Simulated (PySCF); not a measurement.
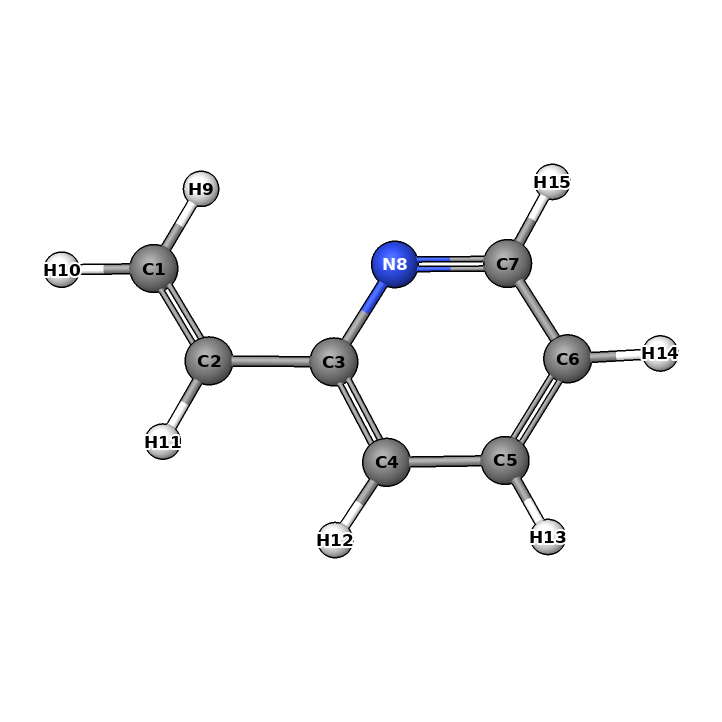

The geometry was computed by an optimisation with GFN2-xTB. No frequency run is at hand to confirm it as a minimum. Properties computed with B3LYP/pcJ-1 indirect spin-spin coupling, non-relativistic, gas phase (PySCF 2.14.0). Isotopes: 13C, 1H, 15N.

Give the spin–spin coupling constants of these pairs, with the number of bonds between them: C3/N8, C7/N8, C2/N8, C4/N8, C6/N8, N8/H15, C5/N8, N8/H11, N8/H12, N8/H14.

```json
{"pair": "C3, N8", "bonds apart": "1", "J (Hz)": "−2.5"}
{"pair": "C7, N8", "bonds apart": "1", "J (Hz)": "−2.5"}
{"pair": "C2, N8", "bonds apart": "2", "J (Hz)": "−8.6"}
{"pair": "C4, N8", "bonds apart": "2", "J (Hz)": "2.5"}
{"pair": "C6, N8", "bonds apart": "2", "J (Hz)": "2.5"}
{"pair": "N8, H15", "bonds apart": "2", "J (Hz)": "−11.9"}
{"pair": "C5, N8", "bonds apart": "3", "J (Hz)": "−3.4"}
{"pair": "N8, H11", "bonds apart": "3", "J (Hz)": "−3.8"}
{"pair": "N8, H12", "bonds apart": "3", "J (Hz)": "−0.8"}
{"pair": "N8, H14", "bonds apart": "3", "J (Hz)": "−1.5"}
```

Cost: the B3LYP/pcJ-1 indirect spin-spin coupling run behind this (15 atoms in its input) needed 1.8 min (wall time) on one thread (processor not recorded).
